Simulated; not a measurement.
# Al(100) slab, 3 layers: phonon inputs changed

Which inputs matter for the phonons of Al(100) slab, 3 layers, and which break the run?

Calculated with an electronic-structure code; DFT PBEsol, scalar-relativistic, plane waves, PAW; PAW set soft_1.

### 1. Starting point

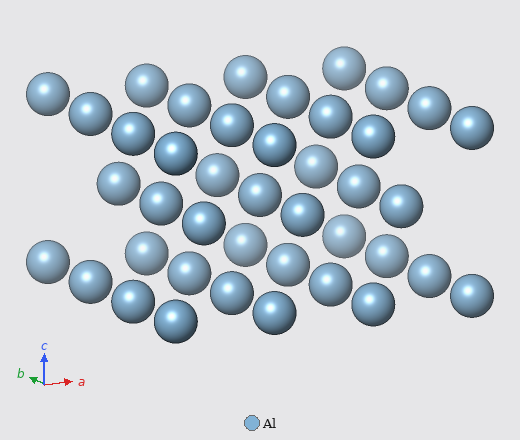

The starting structure, seen slightly off an axis (aluminium light blue). 3×3×1 cells are drawn. Some periodic images of atoms are drawn too.

The cell holds 3 atoms: 3 Al. Cell: a = 2.721 Å, b = 2.721 Å, c = 31.880 Å, α = 90.0°, β = 90.0°, γ = 90.0°. It derives from Al. Vacuum lies along c.

Coordinates:

```cif
data_structure
_symmetry_space_group_name_H-M 'P 1'
_symmetry_Int_Tables_number 1
_cell_length_a 2.7207
_cell_length_b 2.7207
_cell_length_c 31.8800
_cell_angle_alpha 90.000
_cell_angle_beta 90.000
_cell_angle_gamma 90.000
_cell_volume 235.98
loop_
_atom_site_label
_atom_site_type_symbol
_atom_site_fract_x
_atom_site_fract_y
_atom_site_fract_z
_atom_site_occupancy
Al1 Al 0.00000 0.00000 0.19924 1
Al2 Al 0.50000 0.50000 0.26725 1
Al3 Al 0.00000 0.00000 0.33526 1
```

### 2. Linear response at the zone centre

The cell comes from relaxations at this level that are not shown. The zone centre comes first: it holds the modes that light can see, as far as symmetry allows. No field response is asked, since the mesh shows no gap.

Input file input.yaml:

```yaml
crystal:
  lattice:
    - [1.9238061815, 1.9238061815, 0.0]
    - [-1.9238061815, 1.9238061815, 0.0]
    - [0.0, 0.0, 31.8800272]
  atoms:
    - { symbol: Al, position: [0.0, 0.0, 0.1992423379] }
    - { symbol: Al, position: [0.5, 0.5, 0.2672519677] }
    - { symbol: Al, position: [0.0, 0.0, 0.3352615976] }
  periodic: [true, true, false]
kpoints:
  mp_grid: { grid: [16, 16, 1] }
hamiltonian:
  xc: pbesol
  pseudopotentials: { kind: paw, paw: { folder: soft_1 }, xc_functional: pbe }
scf:
  occupations: { method: methfessel_paxton, width: 0.2 }
output:
  eigenvalues: true
phonons:
  method: dfpt
```

Launch:

```console
> dft run input.yaml --threads 4 --pin off --max-ram 16384MiB --backend cpu --events-out ev --progress --plain --runs-dir out
```

Numbers of over 12 decimals in the logs are rounded to 6 here.

The log of the run:

```text
Warning: crystal.symmetry: narrowed to the stabiliser of the run's FFT grids — unitary ops 16 → 8. A phonons.method: dfpt run fills in the rows of the dynamical matrix that it does not solve by its symmetry operations, which is exact only for operations that map its FFT grids onto themselves: filled in by any other, the frequencies could depend on the order in which like atoms are typed, or, by more than the grids' own error, on where the crystal sits among the grids' points. Excluded: 8 operations. The run can therefore solve more perturbations, solve them on more k-points, or both, and cost more. [rest of the remark cut]
Engine: dft, aarch64-unknown-linux-gnu
Pseudopotentials: kind: paw
Pseudopotential: Al, paw, valence charge 3, recommended cutoff 420 eV (normal), soft_1/Al.paw
Functional definition: PBEsol
  exchange = pbesol_x
  correlation = pbesol_c
Crystal: 3 atoms, lattice volume = 235.978 Å³
Basis set: ecut = 420 eV, 4711 PW (Γ), exchange–correlation on 40×40×432 points (8 copies of the dense FFT grid, shifted against one another)
Bands: 9, of which v1, the nominal top of the filled ones, is band 5 counted from 1 (4 counted from 0)
Symmetry: 16 space group operations
k-points: 73 of 256 (irreducible under 2 space group operations, time reversal used)
Non-local potential: Al, projectors of the file, l = 0: 2, l = 1: 2, l = 2: 1
PAW form: soft (Blöchl's): semilocal exchange-correlation on the pseudo side does not see the compensation charge
PAW frozen core: Al, regenerated for the run's functional, and the local potential with it (the file was generated under x = pbe(κ = 0.804, μ = 0.219515), c = pbe(β = 0.066725))
PAW one-centre angular grid: Al, 110 points (default); XC on 64 Gauss nodes
Initial density: superposition of atomic densities (neutral atoms: chi_scale 0, normalization atom)
Initial wavefunctions: pseudopotential atomic-orbital guess
Functional: x = pbesol(κ = 0.804, μ = 0.123457), c = pbesol(β = 0.046)
SCF iter   1: F=—  HF=-1573.150625 eV  |F-HF|=—  |Δ(HF+E_count)|=         —  Δρ=1.32e-2  dr2=2.86e0  ethr=3.10e-3  ⟨swp⟩=11.0  Hψ=8187  notcnv=0
preconditioner: auto → LDOS  [metal: Δε(μ)=0.003 eV  Ē_g=7.341 eV  σ=0.200 eV  W_gap=0.01  n_scr=16 (ndim 8)  ℏωp=7.3 eV  f_vac=0.674  D(μ)=1.23/eV (n_scr^D=8)  β→1.0]
SCF iter   2: F=—  HF=-1572.716963 eV  |F-HF|=—  |Δ(HF+E_count)|=   4.34e-1  S|Δr|=    0.00e0  Δρ=7.92e-3  dr2=7.38e-1  ethr=3.10e-3  ⟨swp⟩=4.1  Hψ=2055  notcnv=0  defer=17
SCF iter   3: F=—  HF=-1572.611019 eV  |F-HF|=—  |Δ(HF+E_count)|=   1.06e-1  S|Δr|=    0.00e0  Δρ=1.06e-3  dr2=8.06e-3  ethr=3.10e-3  ⟨swp⟩=3.7  Hψ=1667  notcnv=0  defer=17
SCF iter   4: F=—  HF=-1572.609325 eV  |F-HF|=—  |Δ(HF+E_count)|=   1.69e-3  S|Δr|=    0.00e0  Δρ=2.14e-4  dr2=1.22e-4  ethr=8.95e-5  ⟨swp⟩=2.8  Hψ=1367  notcnv=0  defer=17
SCF iter   5: F=—  HF=-1572.609392 eV  |F-HF|=—  |Δ(HF+E_count)|=   6.73e-5  S|Δr|=    0.00e0  Δρ=2.84e-5  dr2=3.08e-6  ethr=1.36e-6  ⟨swp⟩=3.2  Hψ=1247  notcnv=0  defer=17
SCF iter   6: F=—  HF=-1572.609396 eV  |F-HF|=—  |Δ(HF+E_count)|=   4.01e-6  S|Δr|=    0.00e0  Δρ=3.25e-6  dr2=5.91e-8  ethr=3.42e-8  ⟨swp⟩=2.9  Hψ=1130  notcnv=0  defer=17
SCF iter   7: F=—  HF=-1572.609402 eV  |F-HF|=—  |Δ(HF+E_count)|=   5.25e-6  S|Δr|=    0.00e0  Δρ=4.41e-7  dr2=5.75e-10  ethr=6.56e-10  ⟨swp⟩=3.1  Hψ=1232  notcnv=0  defer=17
iter 8 met the thresholds in force, and the SCF goes on: an eigenvalue changes by 1.40 meV, over its tolerance of 1.00 meV (output.eigenvalues, Limitations)
SCF iter   8: F=-1572.609402 eV  HF=-1572.609402 eV  |F-HF|=4.72e-10  |Δ(HF+E_count)|=   5.21e-9  S|Δr|=    0.00e0  Δρ=3.63e-8  dr2=2.88e-12  ethr=1.00e-12  ⟨swp⟩=13.2  Hψ=6983  notcnv=0
SCF iter   9: F=-1572.609402 eV  HF=-1572.609402 eV  |F-HF|=2.05e-12  |Δ(HF+E_count)|=  4.72e-10  S|Δr|=    0.00e0  Δρ=4.56e-9  dr2=5.94e-14  ethr=1.00e-12  ⟨swp⟩=6.5  Hψ=3444  notcnv=0
SCF 1 converged in 9 iterations: F = -1572.609402 eV  dr2 = 5.94e-14
  greatest PAW one-centre occupation: 0.485 electrons in one spin orbital (limit 2), on the Al atom at site 2 (counted from 0), in its partial waves of l = 0
DFPT response loops at Γ: preconditioner auto → none (partly filled bands, converged f_vac=0.694); β = 0.50; Broyden in place of MSR1
SCF converged after 9 iterations
Stability not checked: this state was not tested for a lower state beside it, because cold or Methfessel-Paxton smearing, or corrected tetrahedra, fill the levels in a way that the test cannot read (fill_not_monotonic; see scf.lower_state_search)
an eigenvalue changed by more than its tolerance at an iteration that met the thresholds in force, so the SCF went on 1 time: the last check found none over its tolerance
Free energy (F): -1572.609402 eV
Harris-Foulkes:  -1572.609402 eV  (|F-HF|=2.05e-12)
Internal energy: -1572.608349 eV  (E = F + TS)
E sigma→0 (E₀):  -1572.609139 eV
Entropy (-TS):   -0.001052 eV (-0.351 meV/atom)
Fermi energy:    -4.254772 eV
--- Per-component energies (eV) ---
  E_band       = -75.227192
  E_kinetic    = 64.704837
  E_local      = -5721.713842  (includes V_loc(G=0)·N_el)
  E_nonlocal   = 31.251229
  E_hartree    = 2823.183790
  E_xc         = -110.203114
  E_vxc        = -85.339476  (∫ρ·V_xc dr)
  E_paw        = -1370.266723  (= ΣΔE_a)
  E_vpaw       = -10.497507  (= ΣTr[D̂ρ^β])
  E_aug_tail   = -0.000007  (compensation charges beyond the density's cutoff)
  E_ewald      = 2710.378062
  E_core_change = 0.057417  (= ΣΔE_core)
  E_smearing   = -0.001052  (= −TS)
  E_closure    = -0.000000  (closes the sum)
  Σ components = -1572.609402   (vs F -1572.609402, Δ=0.00e0)
--- Band table (eV; the first three rows and the last of 73) ---
  k-point 0: bands = ["-14.9049", "-12.9024", "-9.8546", "-6.7993", "-3.0570", "-0.7543 (-0.7561°)", "0.0216 (-0.0556°)", "0.5744", "1.1352"]
  k-point 1: bands = ["-14.8272", "-12.8255", "-9.7778", "-6.7262", "-2.9845", "-0.6773 (-0.6791°)", "0.0988 (0.0225°)", "0.6519", "1.2000"]
  k-point 2: bands = ["-14.5945", "-12.5949", "-9.5481", "-6.5072", "-2.7739", "-0.5292 (-0.5292°)", "-0.4495 (-0.4512°)", "0.3403", "0.8685"]
  k-point 72: bands = ["-6.0153", "-6.0153", "-4.5611", "-4.1802", "-4.1802", "-4.1531", "-2.6469", "-2.0095", "-1.4297"]
  ° read free of the cell's end (the report's vacuum.weakly_bound_levels)
--- Phonons (Γ-DFPT): 6 representative perturbations + reference, on 73 of 256 k-points (Σ response iterations 20) ---
  ASR residual: 2.693e-5 → 0.000e0 eV/Å²; symmetrization residual: 4.213e-6 eV/Å²
  The last average, over the group as it would stand without the narrowing to the FFT grids, took up to 1.922e-7 eV/Å² of the zone centre's force constants
  ASR residual per site (eV/Å²): 2.69e-5 5.62e-6 3.65e-6
  Γ frequencies (cm⁻¹): 0.00 0.00 0.00 61.77 61.77 153.55 153.55 159.51 275.63
  non-analytic LO–TO correction: not included (Born effective charges unavailable; polar crystals: no LO–TO splitting at Γ)
```

Run time: 19 s. Hardware: 4 threads of Arm Neoverse V2, shared host; peak memory 0.86 GiB; 66 s of CPU time.

Numbers from this step:

```yaml
gap_on_the_k_mesh: 0 eV
sum_rule_residual_before_enforcement: 2.69e-5 eV/Å²
point_group: 4/mmm
area_per_atom: 2.467 Å²
highest_optical_mode_at_the_zone_centre_no_lo_to_term: 275.6 cm⁻¹
lowest_optical_zone_centre_mode: 61.77 cm⁻¹
```

Patterns of degenerate modes are one choice out of their space. Modes at Γ:

| mode | frequency (cm⁻¹) | symmetry |
| --- | --- | --- |
| 1 | 0.0 | acoustic |
| 2 | 0.0 | acoustic |
| 3 | 0.0 | acoustic |
| 4 | 61.8 | Eg |
| 5 | 61.8 | Eg |
| 6 | 153.6 | Eu |
| 7 | 153.6 | Eu |
| 8 | 159.5 | A1g |
| 9 | 275.6 | A2u |

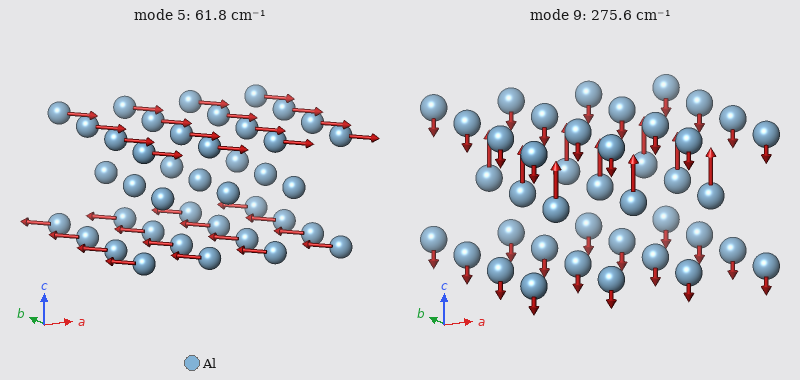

Displacement patterns of modes 5 and 9 at Γ; arrows are exaggerated. 3×3×1 cells are drawn. Some periodic images of atoms are drawn too.

Before it was imposed, the acoustic sum rule was missed by 2.7e-5 eV/Å². Small misses are needed for a sound result but don't prove that mesh and cutoff are converged. The lowest optical mode is real, 61.8 cm⁻¹.

### 3. The dispersion

Stability and thermal properties need the whole zone. Linear response on a 4×4×1 q mesh gives force constants as far as a supercell of that size would.

input.yaml, as its differences from that of step 2:

```diff
@@ -21 +21,6 @@
   method: dfpt
+  qmesh: [4, 4, 1]
+  temperatures: { t_max: 1000, t_step: 50 }
+  qpath:
+    path: [[0.0, 0.0, 0.0], [0.0, 0.5, 0.0], [0.5, 0.5, 0.0], [0.0, 0.0, 0.0]]
+    npoints: 10
```

The log of the run:

```text
[...]
Crystal: 3 atoms, lattice volume = 235.978 Å³
Basis set: ecut = 420 eV, 4711 PW (Γ), exchange–correlation on 40×40×432 points (8 copies of the dense FFT grid, shifted against one another)
Bands: 9, of which v1, the nominal top of the filled ones, is band 5 counted from 1 (4 counted from 0)
Symmetry: 16 space group operations
k-points: 45 of 256 (irreducible under 8 space group operations)
[...]
SCF iter   1: F=—  HF=-1573.150648 eV  |F-HF|=—  |Δ(HF+E_count)|=         —  Δρ=1.32e-2  dr2=2.86e0  ethr=3.10e-3  ⟨swp⟩=11.1  Hψ=5096  notcnv=0
[...]
SCF iter   9: F=-1572.609402 eV  HF=-1572.609402 eV  |F-HF|=7.50e-12  |Δ(HF+E_count)|=  7.86e-10  S|Δr|=    0.00e0  Δρ=5.68e-9  dr2=8.18e-14  ethr=1.00e-12  ⟨swp⟩=7.0  Hψ=2193  notcnv=0
SCF 1 converged in 9 iterations: F = -1572.609402 eV  dr2 = 8.18e-14
[...]
phonons: the bands overlap, so this run is a metal and interpolates without the dipole-dipole term. If the crystal is really an insulator or semiconductor, its LO-TO splitting is missing
NSCF: frozen V_eff on 45 k-points
[...]
DFPT response loops at q = (0, 0, 0) (fractional): preconditioner auto → none (partly filled bands, converged f_vac=0.694); β = 0.50; Broyden in place of MSR1
[...]
SCF converged after 9 iterations
[...]
Free energy (F): -1572.609402 eV
[...]
Internal energy: -1572.608349 eV  (E = F + TS)
E sigma→0 (E₀):  -1572.609139 eV
Entropy (-TS):   -0.001052 eV (-0.351 meV/atom)
Fermi energy:    -4.254772 eV
[...]
--- Band table (eV; the first three rows and the last of 45) ---
[...]
° read free of the cell's end (the report's vacuum.weakly_bound_levels)
--- Phonons (Γ-DFPT): 6 representative perturbations + reference (Σ response iterations 20) ---
  ASR residual: 2.657e-5 → 0.000e0 eV/Å²; symmetrization residual: 9.879e-7 eV/Å²
[...]
ASR residual per site (eV/Å²): 2.66e-5 5.55e-6 4.06e-6
  Γ frequencies (cm⁻¹): 0.00 0.00 0.00 61.77 61.77 153.55 153.55 159.51 275.63
--- Phonons (arbitrary-q DFPT): 6 irreducible q on the 4×4×1 mesh ---
  q = [0.0000, 0.0000, 0.0000] (star 1, of the zone-centre solve; hermiticity 3.93e-7, symmetrization 3.83e-16, taken by the last average 5.63e-8): -0.00 -0.00 -0.00 61.77 61.77 153.55 153.55 159.51 275.63
  q = [0.0000, 0.2500, 0.0000] (star 4, 6 solved perturbations in 1200 linear systems a pass and spin channel, the states on 256 of 256 k-point pairs; hermiticity 1.76e-7, symmetrization 1.61e-10, taken by the last average 3.61e-6): 45.59 48.24 73.65 122.25 146.81 201.62 234.15 262.00 262.22
[...]
q = [0.2500, 0.2500, 0.0000] (star 4, 9 solved perturbations on 136 of 256 k-point pairs; hermiticity 1.53e-7, symmetrization 1.09e-10, taken by the last average 2.26e-6): 102.45 129.85 181.81 188.97 219.08 221.22 252.61 253.69 270.47
[...]
sum rule: each row above includes the acoustic sum rule's correction from the zone centre's row sums; it moved no ω² by more than (0.52 cm⁻¹)²
  mesh force constants: q→R imaginary residual 1.56e-18; ASR residual 2.657e-5 → 0.000e0 eV/Å²; symmetrization residual 2.665e-15 eV/Å²
  interpolated dispersion: 31 rows × 9 modes
  density of states and harmonic sums: on the 24×24×1 q-mesh, interpolated from the force constants of a 4×4×1 supercell (no non-analytic term)
  largest difference from the sums on the solved wave vectors: F 4.07e-2 eV, S 6.20e-5 and C_V 2.14e-5 eV/K
  zero-point energy: 0.107386 eV/cell   skipped modes (ω ≤ 0): 11, of them read as no rigid motion or as one in doubt: 8 (5.903e-2 modes/cell left out, lowest -25.01 cm⁻¹)   left out of the sums: 7.14e-3 of the cell's modes: C_V's classical limit lies that fraction below 3 k_B per atom; for a crystal, a wire or a layer, F and S can be off by more, and a phonons.interpolated_qmesh denser along its periods is the remedy for the sampling
```

The job ended after 2.6 min (4 threads; peak memory 1.4 GiB).

Numbers from this step:

```
sum-rule residual before enforcement                    : 2.66e-5 eV/Å²
lowest frequency on the path                            : -25.01 cm⁻¹
highest frequency on the path or at a solved wavevector : 344.4 cm⁻¹
lowest mode on the q mesh (acoustic modes at Γ apart)   : -25.01 cm⁻¹
```

Frequencies (cm⁻¹) solved at each irreducible wavevector; negative means imaginary. Frequencies by wavevector, by row:

| q in reciprocal lattice units | star | mode 1 | mode 2 | mode 3 | mode 4 | mode 5 | mode 6 | mode 7 | mode 8 | mode 9 |
| --- | --- | --- | --- | --- | --- | --- | --- | --- | --- | --- |
| 0 0 0 | 1 | 0 | 0 | 0 | 61.8 | 61.8 | 153.6 | 153.6 | 159.5 | 275.6 |
| 0 0.25 0 | 4 | 45.6 | 48.2 | 73.7 | 122.2 | 146.8 | 201.6 | 234.2 | 262 | 262.2 |
| 0 -0.5 0 | 2 | -25 | 31.9 | 118.8 | 125.7 | 156.2 | 173.3 | 313.7 | 343.1 | 344.4 |
| 0.25 0.25 0 | 4 | 102.5 | 129.8 | 181.8 | 189 | 219.1 | 221.2 | 252.6 | 253.7 | 270.5 |
| 0.25 -0.5 0 | 4 | 138.8 | 142.1 | 172.1 | 196.6 | 204.6 | 239.5 | 311.5 | 313.7 | 332.4 |
| -0.5 -0.5 0 | 1 | 139.4 | 144.8 | 175.5 | 283.8 | 283.8 | 295.8 | 295.8 | 318.2 | 318.2 |

Symmetry leaves 6 wavevectors to solve. The lowest mode among them, the acoustic zeros apart, lies at q = (0, -0.5, 0) and is imaginary, 25.0i cm⁻¹, so the energy falls along it.

(Continued in part 2 of 2.)

[Logs are printed without paths, hosts, clocks, repeated set-up lines and the standing remarks that a program may print on its own settings, such as how far it seeks lower states.]

[Hosts, paths, dates, database ids (printed as entryN), source tags and the programs' standing remarks are cut or masked in the printed files.]
